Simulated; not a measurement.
# 6 H2O + 1 SO2 in a periodic box: molecular dynamics

The plan is to see how the packed molecules move, order and perhaps react. The start is relaxed first. Runs: 300 steps of 0.5 fs under a Langevin thermostat at 700 K; 400 steps of 0.75 fs under a Nosé-Hoover thermostat at 700 K. The molecules were packed at random to 1.407 g/cm³.

Program: an electronic-structure code. Level of theory: DFT PBE+D3(BJ), plane waves, PAW, scalar-relativistic, no spin polarisation. These are calculated values, not measurements.

### 1 The system as given

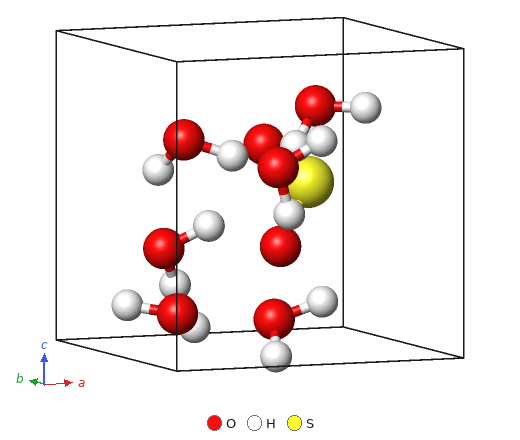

Start, viewed slightly off an axis; oxygen red, hydrogen white, sulfur yellow. Each atom of the cell is drawn once.

The coordinates stand in the first input below.

### 2 Preparing the start

Contents of input.yaml:

```yaml
accuracy: low
crystal:
  lattice:
    - [5.87906, 0.0, 0.0]
    - [0.0, 5.87906, 0.0]
    - [0.0, 0.0, 5.87906]
  atoms:
    - { symbol: O, position: [0.7144196, 0.5775985, 0.7465583] }
    - { symbol: H, position: [0.8493715, 0.483134, 0.7440179] }
    - { symbol: H, position: [0.6195419, 0.5147696, 0.627425] }
    - { symbol: O, position: [0.012306, 0.0509815, 0.1564657] }
    - { symbol: H, position: [-0.1258212, 0.1371974, 0.1815597] }
    - { symbol: H, position: [0.1186013, 0.1622471, 0.0976161] }
    - { symbol: O, position: [0.2535281, 0.738975, 0.2884235] }
    - { symbol: H, position: [0.3786748, 0.6628863, 0.3638608] }
    - { symbol: H, position: [0.3243484, 0.8149841, 0.1605599] }
    - { symbol: O, position: [0.4992319, 0.4077631, 0.0823472] }
    - { symbol: H, position: [0.6465518, 0.3596097, 0.138205] }
    - { symbol: H, position: [0.4562907, 0.2894455, -0.0239494] }
    - { symbol: O, position: [0.3601001, 0.0430972, 0.615761] }
    - { symbol: H, position: [0.4086561, 0.0668703, 0.460136] }
    - { symbol: H, position: [0.500621, 0.0176538, 0.6979101] }
    - { symbol: O, position: [0.1960116, 0.4354711, 0.6726681] }
    - { symbol: H, position: [0.1563803, 0.5540105, 0.5653379] }
    - { symbol: H, position: [0.3428346, 0.3819447, 0.6205151] }
    - { symbol: S, position: [0.814098, 0.877337, 0.4660935] }
    - { symbol: O, position: [0.6811228, 0.7886229, 0.2723405] }
    - { symbol: O, position: [0.7539486, 1.099025, 0.5677265] }
basis:
  ecutwfc: 420.0
kpoints:
  mp_grid: { grid: [1, 1, 1] }
hamiltonian:
  xc: pbe
  dispersion: d3bj
scf:
  occupations: { method: fermi_dirac, width: 0.02 }
  lower_state_search: "off"
relax:
  f_tol: 0.3
  max_steps: 15
  adjacent_minimum: "off"
```

On the command line:

```console
dft run input.yaml --threads 1 --pin off --max-ram 3072MiB --backend cpu --events-out ev --progress --plain --runs-dir out
```

Output (excerpt; [...] marks lines left out):

```text
Warning: RAYON_NUM_THREADS=1 ignored (pool sized by the plan → 1); use --threads N
[...]
Pseudopotentials: kind: paw
Pseudopotential: O, paw, valence charge 6, recommended cutoff 420 eV (normal), O.paw
Pseudopotential: H, paw, valence charge 1, recommended cutoff 420 eV (normal), H.paw
Pseudopotential: S, paw, valence charge 6, recommended cutoff 420 eV (normal), S.paw
Functional definition: PBE
[...]
Crystal: 21 atoms, lattice volume = 203.200 Å³
Basis set: ecut = 420 eV, 3911 PW (Γ), exchange–correlation on 80×80×80 points (8 copies of the dense FFT grid, shifted against one another)
Bands: 54, of which v1, the nominal top of the filled ones, is band 33 counted from 1 (32 counted from 0)
Symmetry: 1 space group operations
Space group: P1 (ITA 1), of the structure as read, at distance tolerance 5.9e-5 Å
k-points: 1
[...]
SCF iter   1: F=—  HF=-5629.452307 eV  |F-HF|=—  |Δ(HF+E_count)|=         —  Δρ=8.36e-3  dr2=1.83e-1  ethr=1.77e-3  ⟨swp⟩=7.0  Hψ=257  notcnv=0  defer=3
[...]
relax step   1: F+E_penalty+E_count = -5629.38682575 eV  Δ(F+E_penalty+E_count) = +0.000e0 eV  max|allowed force component| = 1.484e0 eV/Å  Δτ_max = 0.0000 Å  (7 SCF iters, dr2 threshold 1.00e-4 eV, accepted)
[...]
relax step   3: F+E_penalty+E_count = -5631.08724783 eV  Δ(F+E_penalty+E_count) = -5.465e-1 eV  max|allowed force component| = 2.371e0 eV/Å  Δτ_max = 0.1934 Å  (7 SCF iters, dr2 threshold 1.00e-4 eV, accepted)
[...]
relax step   4: F+E_penalty+E_count = -5631.62724961 eV  Δ(F+E_penalty+E_count) = -5.400e-1 eV  max|allowed force component| = 2.624e0 eV/Å  Δτ_max = 0.1949 Å  (7 SCF iters, dr2 threshold 1.00e-4 eV, accepted)
```

### 3 The log goes on: start relaxed

Output, continued:

```text
preconditioner: auto → Resta (q_TF=auto, 2.262 Å⁻¹)  ε∞=2.5  [insulator: Δε(μ)=3.360 eV  Ē_g=17.200 eV  σ=0.020 eV  W_gap=1.00  n_scr=32 (ndim 8)  ℏωp=21.2 eV  f_vac=0.176  D(μ)=0.00/eV (n_scr^D=0)  ε∞_Penn≈2.5]
relax step   5: F+E_penalty+E_count = -5632.04634315 eV  Δ(F+E_penalty+E_count) = -4.191e-1 eV  max|allowed force component| = 2.001e0 eV/Å  Δτ_max = 0.2000 Å  (7 SCF iters, dr2 threshold 1.00e-4 eV, accepted)
preconditioner: auto → Resta (q_TF=auto, 2.262 Å⁻¹)  ε∞=2.5  [insulator: Δε(μ)=3.443 eV  Ē_g=17.209 eV  σ=0.020 eV  W_gap=1.00  n_scr=32 (ndim 8)  ℏωp=21.2 eV  f_vac=0.174  D(μ)=0.00/eV (n_scr^D=0)  ε∞_Penn≈2.5]
relax step   6: F+E_penalty+E_count = -5632.46623460 eV  Δ(F+E_penalty+E_count) = -4.199e-1 eV  max|allowed force component| = 1.448e0 eV/Å  Δτ_max = 0.1949 Å  (7 SCF iters, dr2 threshold 1.00e-4 eV, accepted)
preconditioner: auto → Resta (q_TF=auto, 2.262 Å⁻¹)  ε∞=2.5  [insulator: Δε(μ)=3.543 eV  Ē_g=17.286 eV  σ=0.020 eV  W_gap=1.00  n_scr=32 (ndim 8)  ℏωp=21.2 eV  f_vac=0.172  D(μ)=0.00/eV (n_scr^D=0)  ε∞_Penn≈2.5]
relax step   7: F+E_penalty+E_count = -5632.76671525 eV  Δ(F+E_penalty+E_count) = -3.005e-1 eV  max|allowed force component| = 7.804e-1 eV/Å  Δτ_max = 0.1947 Å  (7 SCF iters, dr2 threshold 1.00e-4 eV, accepted)
preconditioner: auto → Resta (q_TF=auto, 2.262 Å⁻¹)  ε∞=2.5  [insulator: Δε(μ)=3.593 eV  Ē_g=17.319 eV  σ=0.020 eV  W_gap=1.00  n_scr=32 (ndim 8)  ℏωp=21.2 eV  f_vac=0.174  D(μ)=0.00/eV (n_scr^D=0)  ε∞_Penn≈2.5]
relax step   8: F+E_penalty+E_count = -5632.98708202 eV  Δ(F+E_penalty+E_count) = -2.204e-1 eV  max|allowed force component| = 5.259e-1 eV/Å  Δτ_max = 0.2000 Å  (7 SCF iters, dr2 threshold 1.00e-4 eV, accepted)
preconditioner: auto → Resta (q_TF=auto, 2.262 Å⁻¹)  ε∞=2.5  [insulator: Δε(μ)=3.625 eV  Ē_g=17.322 eV  σ=0.020 eV  W_gap=1.00  n_scr=32 (ndim 8)  ℏωp=21.2 eV  f_vac=0.173  D(μ)=0.00/eV (n_scr^D=0)  ε∞_Penn≈2.5]
relax step   9: F+E_penalty+E_count = -5633.15686257 eV  Δ(F+E_penalty+E_count) = -1.698e-1 eV  max|allowed force component| = 6.965e-1 eV/Å  Δτ_max = 0.1943 Å  (9 SCF iters, accepted)
preconditioner: auto → Resta (q_TF=auto, 2.262 Å⁻¹)  ε∞=2.5  [insulator: Δε(μ)=3.618 eV  Ē_g=17.383 eV  σ=0.020 eV  W_gap=1.00  n_scr=32 (ndim 8)  ℏωp=21.2 eV  f_vac=0.178  D(μ)=0.00/eV (n_scr^D=0)  ε∞_Penn≈2.5]
relax step  10: F+E_penalty+E_count = -5633.31068484 eV  Δ(F+E_penalty+E_count) = -1.538e-1 eV  max|allowed force component| = 5.072e-1 eV/Å  Δτ_max = 0.2000 Å  (7 SCF iters, dr2 threshold 1.00e-4 eV, accepted)
preconditioner: auto → Resta (q_TF=auto, 2.262 Å⁻¹)  ε∞=2.5  [insulator: Δε(μ)=3.602 eV  Ē_g=17.457 eV  σ=0.020 eV  W_gap=1.00  n_scr=32 (ndim 8)  ℏωp=21.2 eV  f_vac=0.182  D(μ)=0.00/eV (n_scr^D=0)  ε∞_Penn≈2.5]
relax step  11: F+E_penalty+E_count = -5633.44942258 eV  Δ(F+E_penalty+E_count) = -1.387e-1 eV  max|allowed force component| = 3.439e-1 eV/Å  Δτ_max = 0.1940 Å  (7 SCF iters, dr2 threshold 1.00e-4 eV, accepted)
preconditioner: auto → Resta (q_TF=auto, 2.262 Å⁻¹)  ε∞=2.5  [insulator: Δε(μ)=3.602 eV  Ē_g=17.499 eV  σ=0.020 eV  W_gap=1.00  n_scr=32 (ndim 8)  ℏωp=21.2 eV  f_vac=0.183  D(μ)=0.00/eV (n_scr^D=0)  ε∞_Penn≈2.5]
relax step  12: F+E_penalty+E_count = -5633.53216246 eV  Δ(F+E_penalty+E_count) = -8.274e-2 eV  max|allowed force component| = 1.684e-1 eV/Å  Δτ_max = 0.1959 Å  (9 SCF iters, accepted)
preconditioner: auto → Resta (q_TF=auto, 2.262 Å⁻¹)  ε∞=2.5  [insulator: Δε(μ)=3.638 eV  Ē_g=17.527 eV  σ=0.020 eV  W_gap=1.00  n_scr=32 (ndim 8)  ℏωp=21.2 eV  f_vac=0.188  D(μ)=0.00/eV (n_scr^D=0)  ε∞_Penn≈2.5]
relax step  13: F+E_penalty+E_count = -5633.61178553 eV  Δ(F+E_penalty+E_count) = -7.962e-2 eV  max|allowed force component| = 2.925e-1 eV/Å  Δτ_max = 0.1975 Å  (9 SCF iters, accepted)
Free energy (F): -5633.611786 eV
Harris-Foulkes:  -5633.611786 eV  (|F-HF|=2.27e-8)
Internal energy: -5633.611786 eV  (E = F + TS)
E sigma→0 (E₀):  -5633.611786 eV
Fermi energy:    0.577776 eV
--- Per-component energies (eV) ---
  E_band       = -556.325710
  E_kinetic    = 1675.350079
  E_local      = -4657.991026  (includes V_loc(G=0)·N_el)
[...]
  E_nonlocal   = 434.469269
  E_hartree    = 1633.167882
  E_xc         = -788.980054
  E_vxc        = -971.286151  (∫ρ·V_xc dr)
  E_paw        = -1874.956724  (= ΣΔE_a)
  E_vpaw       = -303.207371  (= ΣTr[D̂ρ^β])
  E_aug_tail   = 0.005442  (compensation charges beyond the density's cutoff)
  E_ewald      = -2053.620910
  E_disp       = -1.055746  (pairwise vdW)
  E_smearing   = -0.000000  (= −TS)
  E_closure    = 0.000000  (closes the sum)
  Σ components = -5633.611786   (vs F -5633.611786, Δ=0.00e0)
--- Forces (eV/Å), atoms counted from 1 ---
  atom   1  O     -0.01082864     0.01665568    -0.00619338
  atom   2  H      0.04431323    -0.00871814     0.00509905
  atom   3  H     -0.01579218    -0.01218048    -0.03508542
  atom   4  O     -0.15150436     0.06325001     0.03732246
  atom   5  H     -0.02279848    -0.01280178     0.07577593
  atom   6  H      0.05908340     0.02095404     0.03516526
  atom   7  O      0.06654931     0.09391567    -0.15392981
  atom   8  H     -0.09530092    -0.00801931     0.02177318
  atom   9  H      0.02091407    -0.15114560     0.10265972
  atom  10  O     -0.00183631     0.04100035    -0.14635139
  atom  11  H     -0.01931073     0.03163366     0.03978671
  atom  12  H      0.03777454    -0.01793504     0.06367257
  atom  13  O      0.10050727     0.00742400     0.02772204
  atom  14  H      0.02747343     0.01627026     0.04778701
  atom  15  H     -0.07194062    -0.04444435    -0.04621748
  atom  16  O      0.02442826    -0.10198392     0.00882711
  atom  17  H      0.00616539    -0.06491378     0.03725705
  atom  18  H     -0.01434950     0.10077740     0.00617518
  atom  19  S     -0.14202375     0.29250198    -0.06672797
  atom  20  O      0.03580255    -0.07616120     0.01711155
  atom  21  O      0.12272122    -0.18616236    -0.07162465
  max |Σ_I F_I| component: 8.29e-5 eV/Å
--- Relaxed structure (13 steps of the walk, 13 accepted, 0 SCFs on fresh bases) ---
  F+E_penalty+E_count = -5633.61178553 eV   max|allowed force component| = 2.925e-1 eV/Å
  atoms:
    - { symbol: O, position: [0.8389047028715668, 0.6389003166512008, 0.7737982440954988] }
    - { symbol: H, position: [0.9844330381769449, 0.5521214374889017, 0.7738938099615476] }
    - { symbol: H, position: [0.7532448067900059, 0.5537677587996382, 0.6602148709751479] }
    - { symbol: O, position: [0.0013507117305923395, 0.18613777536256168, 0.13438969806769543] }
    - { symbol: H, position: [-0.14477848935226512, 0.22236212634661554, 0.06116296923645017] }
    - { symbol: H, position: [0.05910517796278412, 0.33483911955309004, 0.1871276865000911] }
    - { symbol: O, position: [0.22859504683687332, 0.5984428718913697, 0.2915174360184045] }
    - { symbol: H, position: [0.37113000002368607, 0.5453709158647828, 0.207606183929384] }
    - { symbol: H, position: [0.17446909807182354, 0.7277173328070677, 0.20230721169539437] }
    - { symbol: O, position: [0.5464589067445249, 0.4113159823576181, 0.04890866414260878] }
    - { symbol: H, position: [0.6565212209238468, 0.5220983552167191, -0.015061853436862152] }
    - { symbol: H, position: [0.4392765975623581, 0.38952143384973825, -0.08013964127261285] }
    - { symbol: O, position: [0.32155764944132786, -0.07597471223620736, 0.6917745192277627] }
    - { symbol: H, position: [0.3206512454360255, -0.15862198112007264, 0.547462830328909] }
    - { symbol: H, position: [0.47331827796863435, -0.007680480681936441, 0.6975622445895686] }
    - { symbol: O, position: [0.21422210000213213, 0.3812825710931134, 0.7129940723511451] }
    - { symbol: H, position: [0.2368741720552956, 0.4458496426034319, 0.5605291607006029] }
    - { symbol: H, position: [0.20831754092875324, 0.21412751107535727, 0.6961276025562643] }
    - { symbol: S, position: [0.8476673463382521, 0.9795142831037362, 0.4550618464781033] }
    - { symbol: O, position: [0.69841619744828, 0.8398020625602138, 0.31423879993776255] }
    - { symbol: O, position: [0.7310825520385573, 1.16272997741306, 0.5801020439171347] }
```

Run time: 21 s. Hardware: 1 thread of Intel Xeon Platinum 8259CL at 2.50GHz (Skylake/Cascade Lake), shared host; peak memory 0.37 GiB.

Step by step:

```csv
step,energy from step 1 (eV/cell),largest force component (eV/Å)
1,0.0000,1.4838
2,-1.1539,1.7069
3,-1.7004,2.3707
4,-2.2404,2.6243
5,-2.6595,2.0009
6,-3.0794,1.4482
7,-3.3799,0.7804
8,-3.6003,0.5259
9,-3.7700,0.6965
10,-3.9239,0.5072
11,-4.0626,0.3439
12,-4.1453,0.1684
13,-4.2250,0.2925
```

Step 1 is the start.

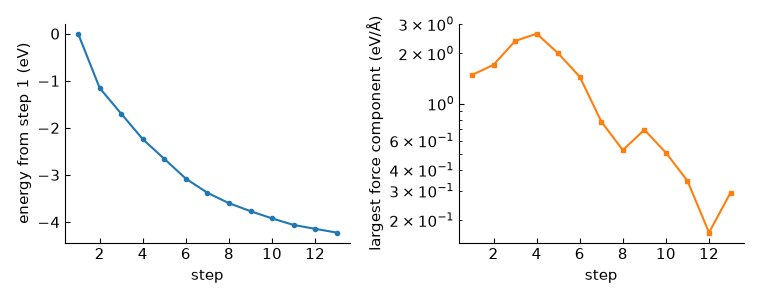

Energy and largest force along the relaxation.

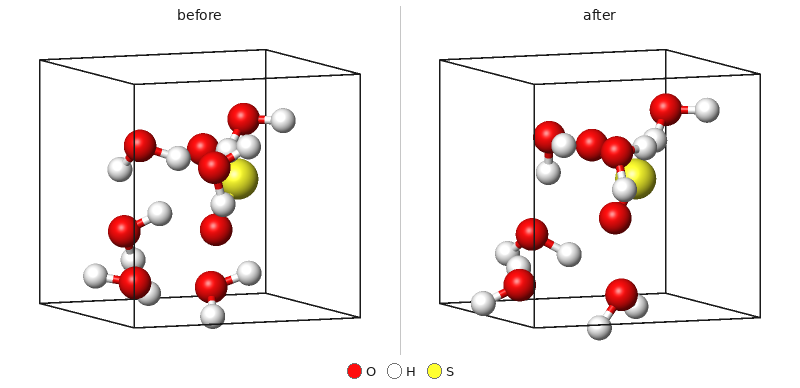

The structure before (left) and after (right), drawn at the same scale. Each atom of the cell is drawn once.

The atom that moved most is H14, by 1.51 Å.

### 4 Run 1

300 steps of 0.5 fs under a Langevin thermostat at 700 K, from the relaxed start.

Contents of input.yaml:

```yaml
accuracy: low
crystal:
  lattice:
    - [5.87906, 0.0, 0.0]
    - [0.0, 5.87906, 0.0]
    - [0.0, 0.0, 5.87906]
  atoms:
    - { symbol: O, position: [0.8389047, 0.63890032, 0.77379824] }
    - { symbol: H, position: [0.98443304, 0.55212144, 0.77389381] }
    - { symbol: H, position: [0.75324481, 0.55376776, 0.66021487] }
    - { symbol: O, position: [0.00135071, 0.18613778, 0.1343897] }
    - { symbol: H, position: [-0.14477849, 0.22236213, 0.06116297] }
    - { symbol: H, position: [0.05910518, 0.33483912, 0.18712769] }
    - { symbol: O, position: [0.22859505, 0.59844287, 0.29151744] }
    - { symbol: H, position: [0.37113, 0.54537092, 0.20760618] }
    - { symbol: H, position: [0.1744691, 0.72771733, 0.20230721] }
    - { symbol: O, position: [0.54645891, 0.41131598, 0.04890866] }
    - { symbol: H, position: [0.65652122, 0.52209836, -0.01506185] }
    - { symbol: H, position: [0.4392766, 0.38952143, -0.08013964] }
    - { symbol: O, position: [0.32155765, -0.07597471, 0.69177452] }
    - { symbol: H, position: [0.32065125, -0.15862198, 0.54746283] }
    - { symbol: H, position: [0.47331828, -0.00768048, 0.69756224] }
    - { symbol: O, position: [0.2142221, 0.38128257, 0.71299407] }
    - { symbol: H, position: [0.23687417, 0.44584964, 0.56052916] }
    - { symbol: H, position: [0.20831754, 0.21412751, 0.6961276] }
    - { symbol: S, position: [0.84766735, 0.97951428, 0.45506185] }
    - { symbol: O, position: [0.6984162, 0.83980206, 0.3142388] }
    - { symbol: O, position: [0.73108255, 1.16272998, 0.58010204] }
basis:
  ecutwfc: 420.0
kpoints:
  mp_grid: { grid: [1, 1, 1] }
hamiltonian:
  xc: pbe
  dispersion: d3bj
scf:
  occupations: { method: fermi_dirac, width: 0.02 }
  lower_state_search: "off"
md:
  timestep: 0.5
  n_steps: 300
  ensemble: nvt_langevin
  temperature: 700.0
  initial_velocities: maxwell_boltzmann
  seed: 523643
  friction: 0.02
```

On the command line:

```console
dft run input.yaml --threads 1 --pin off --max-ram 3072MiB --backend cpu --events-out ev --progress --plain --runs-dir out
```

Output (excerpt; [...] marks lines left out):

```text
Warning: md: disabling space-group detection — thermal motion breaks the input geometry's symmetry, so no spatial operation reduces the k-mesh or symmetrises the density; time reversal is kept, so that k and −k are solved as one point where they differ and the mesh holds both, and exact [...]
Warning: RAYON_NUM_THREADS=1 ignored (pool sized by the plan → 1); use --threads N
[...]
[... 3 set-up lines as earlier in the session ...]
[...]
md step     3: t =     1.50 fs  T =   531.9 K  F+E_penalty+E_count = -5633.31510996 eV  E_kin = 1.443819 eV  (8 SCF iters)
[...]
md step     6: t =     3.00 fs  T =   494.3 K  F+E_penalty+E_count = -5633.20268744 eV  E_kin = 1.341643 eV  (7 SCF iters)
[...]
md step     9: t =     4.50 fs  T =   554.6 K  F+E_penalty+E_count = -5633.31879842 eV  E_kin = 1.505458 eV  (7 SCF iters)
md step    10: t =     5.00 fs  T =   517.3 K  F+E_penalty+E_count = -5633.27799187 eV  E_kin = 1.404168 eV  (9 SCF iters)
md step    11: t =     5.50 fs  T =   464.5 K  F+E_penalty+E_count = -5633.19529757 eV  E_kin = 1.260967 eV  (7 SCF iters)
```

### 5 More of the same log: dynamics from the start

Output, continued (excerpt; [...] marks lines left out):

```text
md step    12: t =     6.00 fs  T =   422.6 K  F+E_penalty+E_count = -5633.09093754 eV  E_kin = 1.147204 eV  (6 SCF iters)
[...]
md step    28: t =    14.00 fs  T =   296.2 K  F+E_penalty+E_count = -5632.78533298 eV  E_kin = 0.803916 eV  (7 SCF iters)
[...]
md step    44: t =    22.00 fs  T =   407.8 K  F+E_penalty+E_count = -5632.61822326 eV  E_kin = 1.106891 eV  (7 SCF iters)
[...]
  atom   3  H      0.07712625    -0.46443793     0.42231481
  atom   4  O     -1.12402031    -0.40490831     1.69585159
  atom   5  H      1.00928745     0.25875788    -0.28163161
  atom   6  H      0.28712132     0.33182060    -1.14588417
  atom   7  O     -1.09707397     0.48386081     0.34808117
  atom   8  H      0.06206835    -0.02630201    -0.49741546
[...]
--- MD trajectory: 300 steps, t = 0.0 → 150.0 fs ---
  final state: T = 779.6 K   F+E_penalty+E_count = -5632.32135281 eV   E_kin = 2.116140 eV
```

Run time: 6 min. Hardware: 1 thread of Intel Xeon Platinum 8259CL at 2.50GHz (Skylake/Cascade Lake), shared host; peak memory 0.36 GiB.

[end of part 1 of 3]
